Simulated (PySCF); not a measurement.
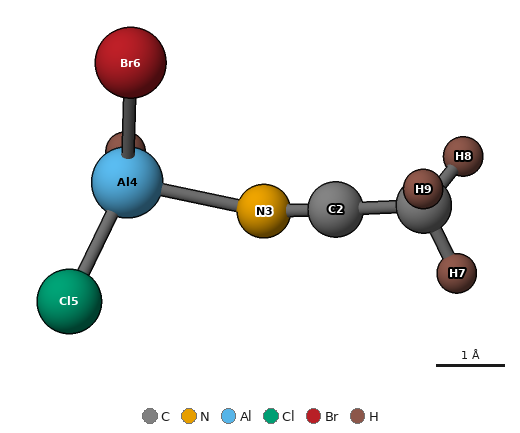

The input geometry (ball-and-stick view, seen at a tilt; atoms are numbered from 1 in the order of the input). Sticks mark near contacts. Bond lengths as drawn: Al–Br 2.27 Å, Al–Cl 2.02 Å, Al–H 1.53 Å, Al–N 2.06 Å, C–C 1.40 Å, C–H 1.07 to 1.12 Å and C–N 1.14 Å.

## Run report: C$_{2}$H$_{4}$AlBrClN, geometry relaxation (part 1 of 2)

The run: geometry relaxation of C$_{2}$H$_{4}$AlBrClN. Method and program: PBE0-D3(BJ)/def2-SVP geometry optimisation, gas phase (PySCF 2.14.0).

The run did not end well.

### The program's output
```
step   0  E = -3408.95301995  max force = 0.035124
step   1  E = -3408.96242807  max force = 0.005098
step   2  E = -3408.96292562  max force = 0.002192
step   3  E = -3408.96302161  max force = 0.005736
step   4  E = -3408.96318235  max force = 0.001458
step   5  E = -3408.96318898  max force = 0.000848
step   6  E = -3408.96316688  max force = 0.000780
step   7  E = -3408.96318919  max force = 0.000542
step   8  E = -3408.96319353  max force = 0.000523
step   9  E = -3408.96320316  max force = 0.000487
step  10  E = -3408.96319471  max force = 0.000626
step  11  E = -3408.96319548  max force = 0.000589
step  12  E = -3408.96319532  max force = 0.000584
step  13  E = -3408.96319522  max force = 0.000582
step  14  E = -3408.96319517  max force = 0.000580
step  15  E = -3408.96319513  max force = 0.000579
step  16  E = -3408.96319509  max force = 0.000581
step  17  E = -3408.96319505  max force = 0.000581
step  18  E = -3408.96319501  max force = 0.000580
step  19  E = -3408.96319496  max force = 0.000580
step  20  E = -3408.96319492  max force = 0.000579
step  21  E = -3408.96319488  max force = 0.000581
step  22  E = -3408.96319483  max force = 0.000582
step  23  E = -3408.96319478  max force = 0.000583
step  24  E = -3408.96319473  max force = 0.000582
step  25  E = -3408.96319468  max force = 0.000582
step  26  E = -3408.96319463  max force = 0.000583
step  27  E = -3408.96319458  max force = 0.000580
step  28  E = -3408.96319453  max force = 0.000585
step  29  E = -3408.96319448  max force = 0.000585
step  30  E = -3408.96319442  max force = 0.000587
step  31  E = -3408.96319436  max force = 0.000586
step  32  E = -3408.96319430  max force = 0.000587
step  33  E = -3408.96319424  max force = 0.000587
step  34  E = -3408.96319418  max force = 0.000585
step  35  E = -3408.96319412  max force = 0.000590
step  36  E = -3408.96319406  max force = 0.000590
step  37  E = -3408.96319399  max force = 0.000592
step  38  E = -3408.96319393  max force = 0.000591
step  39  E = -3408.96319386  max force = 0.000592
step  40  E = -3408.96319379  max force = 0.000592
step  41  E = -3408.96319372  max force = 0.000591
step  42  E = -3408.96319365  max force = 0.000594
step  43  E = -3408.96319358  max force = 0.000595
step  44  E = -3408.96319350  max force = 0.000597
step  45  E = -3408.96319343  max force = 0.000596
optimisation not converged
```

### Trajectory as extended XYZ (Å, eV, eV/Å), 46 frames, from step=0 to step=45
```
10
Properties=species:S:1:pos:R:3:forces:R:3 step=0 energy=-92762.33655
C    -1.7830    0.5045    1.0889   -0.9471   1.7939   0.8620
C    -0.7544    0.2550    0.1741    0.1151  -0.0618  -0.1525
N     0.0814    0.0280   -0.5679    1.4515  -0.2565  -0.8555
Al    1.9296   -0.5803   -1.2539   -1.2475  -1.3101   0.6608
Cl    2.7718    1.1683   -1.8045    0.9472   1.8061  -0.4626
Br    2.5131   -1.6107    0.6827    0.2535  -0.0766   0.4348
H    -2.3521    1.4070    0.7620    0.1972  -0.3995   0.1567
H    -2.4544   -0.3265    1.1232   -0.7128  -0.8952   0.1219
H    -1.3838    0.7123    2.0945    0.0571  -0.1210  -0.0722
H     1.4822   -1.5786   -2.3201   -0.1141  -0.4793  -0.6934
10
Properties=species:S:1:pos:R:3:forces:R:3 step=1 energy=-92762.59256
C    -1.7825    0.5450    1.1748   -0.1142  -0.2621  -0.1154
C    -0.7329    0.2461    0.2299    0.1033  -0.0629  -0.0732
N     0.1304   -0.0220   -0.4843   -0.1747   0.0254   0.0316
Al    1.8214   -0.6456   -1.3737    0.1564   0.1925   0.0064
Cl    2.7054    1.2353   -1.9061   -0.1323  -0.2001   0.0214
Br    2.6862   -1.5699    0.5441    0.0896  -0.0595  -0.0320
H    -2.2795    1.4856    0.9119   -0.0586   0.0845  -0.0385
H    -2.5190   -0.2798    1.1784    0.1153   0.1724  -0.0144
H    -1.3395    0.6315    2.1730    0.0511   0.0246   0.1559
H     1.3923   -1.6379   -2.5293   -0.0358   0.0854   0.0582
10
Properties=species:S:1:pos:R:3:forces:R:3 step=2 energy=-92762.60610
C    -1.7907    0.5414    1.1762   -0.0058  -0.0042   0.0017
C    -0.7220    0.2329    0.2560    0.0066  -0.0164  -0.0021
N     0.1475   -0.0313   -0.4503   -0.0091  -0.0287   0.0332
Al    1.8375   -0.6353   -1.3617    0.0638   0.0969   0.0219
Cl    2.6608    1.2548   -1.9270   -0.0642  -0.1127   0.0504
Br    2.7707   -1.6236    0.4940    0.0335   0.0498  -0.1025
H    -2.2829    1.4805    0.8855    0.0099  -0.0083   0.0040
H    -2.5271   -0.2758    1.1714    0.0061   0.0162   0.0019
H    -1.3720    0.6446    2.1886   -0.0096   0.0037  -0.0087
H     1.3606   -1.6000   -2.5141   -0.0311   0.0037   0.0003
10
Properties=species:S:1:pos:R:3:forces:R:3 step=3 energy=-92762.60871
C    -1.8032    0.5262    1.1992    0.1308   0.2949   0.1099
C    -0.6997    0.1977    0.3287   -0.1393   0.0419   0.0119
N     0.1741   -0.0620   -0.3722    0.2183  -0.1139   0.0391
Al    1.8331   -0.6199   -1.3743    0.0221  -0.0210   0.0248
Cl    2.5734    1.2882   -1.9363    0.0102   0.1101  -0.0330
Br    2.9955   -1.6425    0.3178   -0.1107   0.0336   0.0234
H    -2.2647    1.4714    0.8674    0.0689  -0.0812   0.0439
H    -2.5532   -0.2686    1.1636   -0.1144  -0.1705   0.0044
H    -1.4373    0.6427    2.2348   -0.0408  -0.0254  -0.1583
H     1.2645   -1.5449   -2.5102   -0.0450  -0.0685  -0.0661
10
Properties=species:S:1:pos:R:3:forces:R:3 step=4 energy=-92762.61308
C    -1.7925    0.5302    1.1944    0.0344   0.0750   0.0265
C    -0.6972    0.2063    0.3126   -0.0460   0.0053  -0.0353
N     0.1766   -0.0561   -0.3884    0.0748  -0.0598   0.0741
Al    1.8363   -0.6222   -1.3743   -0.0355  -0.0064  -0.0303
Cl    2.5740    1.2886   -1.9486    0.0148   0.0178   0.0027
Br    2.9185   -1.6381    0.3722   -0.0409   0.0463  -0.0198
H    -2.2557    1.4763    0.8776    0.0164  -0.0123   0.0131
H    -2.5428   -0.2710    1.1621   -0.0156  -0.0366   0.0067
H    -1.4144    0.6360    2.2225   -0.0035  -0.0084  -0.0198
H     1.2796   -1.5617   -2.5115    0.0012  -0.0209  -0.0181
10
Properties=species:S:1:pos:R:3:forces:R:3 step=5 energy=-92762.61326
C    -1.7824    0.5327    1.2015    0.0054   0.0053   0.0111
C    -0.6970    0.2090    0.3077   -0.0138   0.0012  -0.0282
N     0.1733   -0.0564   -0.3966    0.0082  -0.0366   0.0436
Al    1.8243   -0.6264   -1.3883   -0.0168   0.0294  -0.0316
Cl    2.5783    1.2823   -1.9567   -0.0071  -0.0091  -0.0068
Br    2.8809   -1.6209    0.3829    0.0063  -0.0043  -0.0141
H    -2.2469    1.4806    0.8947    0.0017   0.0007   0.0080
H    -2.5334   -0.2702    1.1741    0.0068   0.0104   0.0085
H    -1.3927    0.6316    2.2252    0.0054  -0.0009   0.0075
H     1.2780   -1.5741   -2.5260    0.0040   0.0038   0.0020
10
Properties=species:S:1:pos:R:3:forces:R:3 step=6 energy=-92762.61266
C    -1.7671    0.5336    1.2215   -0.0102  -0.0372  -0.0018
C    -0.6891    0.2042    0.3210    0.0056   0.0095  -0.0245
N     0.1772   -0.0631   -0.3876   -0.0353  -0.0236   0.0210
Al    1.8079   -0.6254   -1.4122   -0.0284   0.0285  -0.0372
Cl    2.5500    1.2875   -1.9814   -0.0038  -0.0131  -0.0108
Br    2.8778   -1.6253    0.3450    0.0401  -0.0242   0.0140
H    -2.2319    1.4807    0.9141   -0.0079   0.0116   0.0027
H    -2.5193   -0.2694    1.2029    0.0187   0.0332   0.0076
H    -1.3704    0.6356    2.2415    0.0151   0.0022   0.0248
H     1.2473   -1.5700   -2.5463    0.0061   0.0132   0.0041
10
Properties=species:S:1:pos:R:3:forces:R:3 step=7 energy=-92762.61327
C    -1.7667    0.5343    1.2246    0.0014  -0.0171   0.0029
C    -0.6889    0.2036    0.3241   -0.0010   0.0099  -0.0172
N     0.1771   -0.0645   -0.3845   -0.0232  -0.0279   0.0135
Al    1.8052   -0.6260   -1.4151   -0.0145   0.0235  -0.0222
Cl    2.5467    1.2867   -1.9848   -0.0058  -0.0072  -0.0121
Br    2.8875   -1.6283    0.3345    0.0235  -0.0178   0.0102
H    -2.2311    1.4815    0.9165   -0.0028   0.0066   0.0044
H    -2.5195   -0.2675    1.2071    0.0103   0.0193   0.0057
H    -1.3697    0.6370    2.2448    0.0119   0.0017   0.0141
H     1.2417   -1.5686   -2.5487    0.0002   0.0089   0.0007
10
Properties=species:S:1:pos:R:3:forces:R:3 step=8 energy=-92762.61339
C    -1.7536    0.5376    1.2436    0.0061  -0.0041   0.0032
C    -0.6839    0.2030    0.3349    0.0018   0.0060  -0.0012
N     0.1777   -0.0689   -0.3774   -0.0269  -0.0238  -0.0130
Al    1.7887   -0.6284   -1.4351    0.0021   0.0131   0.0016
Cl    2.5222    1.2845   -2.0135   -0.0051  -0.0056  -0.0083
Br    2.8954   -1.6373    0.2980    0.0145  -0.0094   0.0045
H    -2.2166    1.4868    0.9390   -0.0008   0.0063   0.0045
H    -2.5099   -0.2605    1.2320    0.0057   0.0107   0.0029
H    -1.3479    0.6387    2.2607    0.0090   0.0026   0.0079
H     1.2104   -1.5671   -2.5638   -0.0064   0.0042  -0.0021
10
Properties=species:S:1:pos:R:3:forces:R:3 step=9 energy=-92762.61365
C    -1.7483    0.5408    1.2509    0.0111   0.0144   0.0056
C    -0.6830    0.2046    0.3376    0.0015   0.0021   0.0070
N     0.1762   -0.0697   -0.3766   -0.0198  -0.0250  -0.0196
Al    1.7817   -0.6319   -1.4417    0.0126   0.0080   0.0122
Cl    2.5141    1.2794   -2.0262   -0.0045  -0.0023  -0.0058
Br    2.9006   -1.6424    0.2847    0.0003  -0.0010  -0.0040
H    -2.2102    1.4919    0.9499    0.0035   0.0024   0.0051
H    -2.5071   -0.2546    1.2410   -0.0003   0.0007   0.0025
H    -1.3379    0.6391    2.2666    0.0049   0.0017   0.0002
H     1.1964   -1.5690   -2.5677   -0.0092  -0.0010  -0.0032
10
Properties=species:S:1:pos:R:3:forces:R:3 step=10 energy=-92762.61342
C    -1.7274    0.5518    1.2743    0.0054   0.0169   0.0011
C    -0.6784    0.2089    0.3450    0.0145  -0.0019   0.0202
N     0.1716   -0.0726   -0.3773   -0.0322  -0.0216  -0.0321
Al    1.7579   -0.6437   -1.4652    0.0204   0.0052   0.0173
Cl    2.4888    1.2637   -2.0641   -0.0021  -0.0016  -0.0023
Br    2.8975   -1.6565    0.2480   -0.0052   0.0008  -0.0088
H    -2.1874    1.5066    0.9822    0.0046   0.0028   0.0020
H    -2.4918   -0.2382    1.2752    0.0001   0.0018   0.0026
H    -1.3000    0.6458    2.2834    0.0023   0.0015  -0.0003
H     1.1517   -1.5775   -2.5830   -0.0078  -0.0038   0.0003
10
Properties=species:S:1:pos:R:3:forces:R:3 step=11 energy=-92762.61344
C    -1.7255    0.5537    1.2758    0.0054   0.0167   0.0015
C    -0.6784    0.2096    0.3447    0.0147   0.0001   0.0187
N     0.1701   -0.0723   -0.3792   -0.0303  -0.0244  -0.0283
Al    1.7561   -0.6458   -1.4664    0.0178   0.0068   0.0136
Cl    2.4884    1.2609   -2.0660   -0.0016  -0.0016  -0.0023
Br    2.8955   -1.6593    0.2463   -0.0058   0.0012  -0.0076
H    -2.1861    1.5081    0.9836    0.0047   0.0027   0.0019
H    -2.4900   -0.2363    1.2793   -0.0003   0.0013   0.0027
H    -1.2958    0.6488    2.2839    0.0021   0.0013  -0.0003
H     1.1482   -1.5792   -2.5836   -0.0067  -0.0041   0.0001
10
Properties=species:S:1:pos:R:3:forces:R:3 step=12 energy=-92762.61344
C    -1.7254    0.5537    1.2758    0.0054   0.0163   0.0015
C    -0.6785    0.2095    0.3445    0.0142   0.0012   0.0192
N     0.1699   -0.0723   -0.3795   -0.0300  -0.0253  -0.0283
Al    1.7560   -0.6458   -1.4664    0.0174   0.0072   0.0130
Cl    2.4886    1.2610   -2.0654   -0.0015  -0.0018  -0.0026
Br    2.8950   -1.6596    0.2464   -0.0055   0.0011  -0.0073
H    -2.1864    1.5077    0.9832    0.0047   0.0026   0.0020
H    -2.4896   -0.2366    1.2801   -0.0003   0.0014   0.0027
H    -1.2954    0.6495    2.2837    0.0021   0.0013  -0.0004
H     1.1482   -1.5790   -2.5839   -0.0064  -0.0040   0.0002
10
Properties=species:S:1:pos:R:3:forces:R:3 step=13 energy=-92762.61343
C    -1.7254    0.5536    1.2758    0.0053   0.0162   0.0017
C    -0.6786    0.2094    0.3444    0.0143   0.0016   0.0192
N     0.1698   -0.0723   -0.3796   -0.0299  -0.0257  -0.0282
Al    1.7560   -0.6458   -1.4664    0.0172   0.0074   0.0127
Cl    2.4887    1.2611   -2.0651   -0.0015  -0.0020  -0.0028
Br    2.8948   -1.6598    0.2464   -0.0055   0.0010  -0.0072
H    -2.1866    1.5076    0.9830    0.0046   0.0026   0.0020
H    -2.4894   -0.2368    1.2805   -0.0003   0.0013   0.0026
H    -1.2951    0.6499    2.2835    0.0021   0.0013  -0.0003
H     1.1482   -1.5789   -2.5841   -0.0063  -0.0038   0.0003
10
Properties=species:S:1:pos:R:3:forces:R:3 step=14 energy=-92762.61343
C    -1.7253    0.5536    1.2758    0.0053   0.0161   0.0017
C    -0.6786    0.2094    0.3444    0.0141   0.0019   0.0194
N     0.1698   -0.0723   -0.3797   -0.0298  -0.0259  -0.0282
Al    1.7560   -0.6458   -1.4664    0.0171   0.0074   0.0126
Cl    2.4888    1.2611   -2.0650   -0.0015  -0.0020  -0.0029
Br    2.8946   -1.6598    0.2464   -0.0054   0.0010  -0.0072
H    -2.1867    1.5075    0.9830    0.0046   0.0026   0.0020
H    -2.4893   -0.2368    1.2807   -0.0003   0.0014   0.0026
H    -1.2950    0.6501    2.2835    0.0020   0.0013  -0.0003
H     1.1483   -1.5788   -2.5841   -0.0062  -0.0038   0.0003
10
Properties=species:S:1:pos:R:3:forces:R:3 step=15 energy=-92762.61343
C    -1.7253    0.5536    1.2758    0.0053   0.0160   0.0016
C    -0.6787    0.2094    0.3443    0.0140   0.0021   0.0195
N     0.1697   -0.0723   -0.3798   -0.0298  -0.0260  -0.0282
Al    1.7560   -0.6458   -1.4664    0.0170   0.0075   0.0125
Cl    2.4888    1.2611   -2.0649   -0.0015  -0.0020  -0.0029
Br    2.8946   -1.6599    0.2464   -0.0054   0.0010  -0.0071
H    -2.1868    1.5074    0.9829    0.0046   0.0026   0.0020
H    -2.4892   -0.2369    1.2808   -0.0003   0.0014   0.0026
H    -1.2949    0.6502    2.2834    0.0020   0.0013  -0.0004
H     1.1483   -1.5788   -2.5842   -0.0061  -0.0038   0.0003
10
Properties=species:S:1:pos:R:3:forces:R:3 step=16 energy=-92762.61343
C    -1.7253    0.5536    1.2758    0.0052   0.0160   0.0017
C    -0.6787    0.2094    0.3443    0.0142   0.0021   0.0193
N     0.1697   -0.0723   -0.3798   -0.0299  -0.0261  -0.0281
Al    1.7560   -0.6458   -1.4664    0.0170   0.0075   0.0125
Cl    2.4888    1.2612   -2.0648   -0.0015  -0.0020  -0.0030
Br    2.8945   -1.6599    0.2464   -0.0054   0.0010  -0.0072
H    -2.1869    1.5073    0.9828    0.0046   0.0026   0.0020
H    -2.4891   -0.2369    1.2810   -0.0003   0.0014   0.0026
H    -1.2949    0.6504    2.2834    0.0020   0.0013  -0.0003
H     1.1483   -1.5788   -2.5842   -0.0061  -0.0037   0.0004
10
Properties=species:S:1:pos:R:3:forces:R:3 step=17 energy=-92762.61343
C    -1.7253    0.5536    1.2758    0.0052   0.0160   0.0018
C    -0.6787    0.2094    0.3443    0.0144   0.0023   0.0192
N     0.1697   -0.0723   -0.3799   -0.0299  -0.0263  -0.0281
Al    1.7560   -0.6458   -1.4665    0.0169   0.0076   0.0124
Cl    2.4889    1.2612   -2.0647   -0.0015  -0.0021  -0.0030
Br    2.8944   -1.6600    0.2465   -0.0053   0.0010  -0.0071
H    -2.1869    1.5073    0.9828    0.0045   0.0026   0.0020
H    -2.4891   -0.2370    1.2811   -0.0003   0.0013   0.0026
H    -1.2948    0.6505    2.2833    0.0020   0.0013  -0.0003
H     1.1483   -1.5787   -2.5843   -0.0060  -0.0037   0.0004
10
Properties=species:S:1:pos:R:3:forces:R:3 step=18 energy=-92762.61343
C    -1.7253    0.5536    1.2758    0.0052   0.0159   0.0018
C    -0.6787    0.2093    0.3443    0.0142   0.0025   0.0194
N     0.1696   -0.0723   -0.3799   -0.0298  -0.0264  -0.0281
Al    1.7560   -0.6458   -1.4665    0.0168   0.0076   0.0123
Cl    2.4889    1.2612   -2.0646   -0.0014  -0.0021  -0.0031
Br    2.8943   -1.6600    0.2465   -0.0053   0.0010  -0.0071
H    -2.1870    1.5072    0.9827    0.0045   0.0026   0.0020
H    -2.4890   -0.2371    1.2813   -0.0003   0.0014   0.0026
H    -1.2947    0.6506    2.2833    0.0020   0.0013  -0.0003
H     1.1483   -1.5787   -2.5843   -0.0060  -0.0037   0.0004
10
Properties=species:S:1:pos:R:3:forces:R:3 step=19 energy=-92762.61343
C    -1.7253    0.5536    1.2758    0.0052   0.0158   0.0018
C    -0.6788    0.2093    0.3442    0.0142   0.0026   0.0194
N     0.1696   -0.0722   -0.3800   -0.0298  -0.0266  -0.0280
Al    1.7560   -0.6458   -1.4665    0.0168   0.0077   0.0122
Cl    2.4890    1.2612   -2.0645   -0.0014  -0.0022  -0.0032
Br    2.8942   -1.6601    0.2465   -0.0053   0.0010  -0.0071
H    -2.1871    1.5071    0.9826    0.0045   0.0026   0.0020
H    -2.4889   -0.2371    1.2814   -0.0003   0.0014   0.0026
H    -1.2946    0.6508    2.2833    0.0020   0.0013  -0.0003
H     1.1483   -1.5787   -2.5844   -0.0059  -0.0036   0.0004
10
Properties=species:S:1:pos:R:3:forces:R:3 step=20 energy=-92762.61343
C    -1.7252    0.5536    1.2758    0.0052   0.0157   0.0018
C    -0.6788    0.2093    0.3442    0.0141   0.0028   0.0196
N     0.1696   -0.0722   -0.3800   -0.0298  -0.0267  -0.0280
Al    1.7560   -0.6458   -1.4665    0.0167   0.0078   0.0121
Cl    2.4890    1.2612   -2.0644   -0.0014  -0.0022  -0.0032
Br    2.8941   -1.6601    0.2465   -0.0052   0.0009  -0.0070
H    -2.1871    1.5071    0.9826    0.0045   0.0026   0.0020
H    -2.4888   -0.2372    1.2815   -0.0002   0.0014   0.0026
H    -1.2945    0.6509    2.2832    0.0020   0.0013  -0.0003
H     1.1483   -1.5786   -2.5844   -0.0059  -0.0036   0.0005
10
Properties=species:S:1:pos:R:3:forces:R:3 step=21 energy=-92762.61342
C    -1.7252    0.5536    1.2758    0.0051   0.0157   0.0019
C    -0.6788    0.2093    0.3442    0.0144   0.0029   0.0193
N     0.1695   -0.0722   -0.3801   -0.0299  -0.0268  -0.0279
Al    1.7560   -0.6458   -1.4665    0.0167   0.0078   0.0121
Cl    2.4890    1.2613   -2.0643   -0.0014  -0.0022  -0.0033
Br    2.8940   -1.6602    0.2465   -0.0052   0.0009  -0.0071
H    -2.1872    1.5070    0.9825    0.0045   0.0026   0.0020
H    -2.4888   -0.2372    1.2817   -0.0003   0.0014   0.0026
H    -1.2944    0.6510    2.2832    0.0020   0.0013  -0.0003
H     1.1483   -1.5786   -2.5845   -0.0058  -0.0036   0.0005
10
Properties=species:S:1:pos:R:3:forces:R:3 step=22 energy=-92762.61342
C    -1.7252    0.5536    1.2758    0.0051   0.0157   0.0019
C    -0.6788    0.2092    0.3441    0.0144   0.0030   0.0193
N     0.1695   -0.0722   -0.3802   -0.0299  -0.0269  -0.0278
Al    1.7560   -0.6458   -1.4665    0.0166   0.0079   0.0120
Cl    2.4891    1.2613   -2.0642   -0.0014  -0.0023  -0.0033
Br    2.8939   -1.6602    0.2465   -0.0052   0.0009  -0.0070
H    -2.1873    1.5070    0.9824    0.0045   0.0026   0.0020
H    -2.4887   -0.2373    1.2818   -0.0003   0.0014   0.0026
H    -1.2943    0.6512    2.2832    0.0020   0.0013  -0.0002
H     1.1484   -1.5785   -2.5845   -0.0058  -0.0035   0.0005
10
Properties=species:S:1:pos:R:3:forces:R:3 step=23 energy=-92762.61342
C    -1.7252    0.5536    1.2758    0.0050   0.0156   0.0020
C    -0.6788    0.2092    0.3441    0.0146   0.0031   0.0192
N     0.1695   -0.0722   -0.3802   -0.0300  -0.0270  -0.0277
Al    1.7560   -0.6458   -1.4665    0.0165   0.0080   0.0119
Cl    2.4891    1.2613   -2.0641   -0.0014  -0.0023  -0.0034
Br    2.8939   -1.6603    0.2465   -0.0052   0.0009  -0.0070
H    -2.1873    1.5069    0.9824    0.0044   0.0026   0.0020
H    -2.4886   -0.2373    1.2820   -0.0003   0.0013   0.0026
H    -1.2943    0.6513    2.2831    0.0020   0.0013  -0.0002
H     1.1484   -1.5785   -2.5846   -0.0057  -0.0035   0.0006
10
Properties=species:S:1:pos:R:3:forces:R:3 step=24 energy=-92762.61342
C    -1.7252    0.5536    1.2759    0.0051   0.0156   0.0019
C    -0.6789    0.2092    0.3440    0.0144   0.0033   0.0193
N     0.1694   -0.0722   -0.3803   -0.0299  -0.0272  -0.0277
Al    1.7560   -0.6458   -1.4665    0.0165   0.0080   0.0119
Cl    2.4892    1.2613   -2.0640   -0.0014  -0.0023  -0.0034
Br    2.8938   -1.6603    0.2466   -0.0051   0.0009  -0.0070
H    -2.1874    1.5068    0.9823    0.0044   0.0026   0.0020
H    -2.4886   -0.2374    1.2821   -0.0003   0.0014   0.0026
H    -1.2942    0.6514    2.2831    0.0020   0.0012  -0.0002
H     1.1484   -1.5785   -2.5846   -0.0056  -0.0035   0.0006
```

The PBE0-D3(BJ)/def2-SVP geometry optimisation behind this (10 atoms in its input) lasted 3.2 min of wall time on one thread of Intel Xeon 6975P-C, with a peak memory of 0.55 GiB. The host was shared with other jobs, which can slow a run.
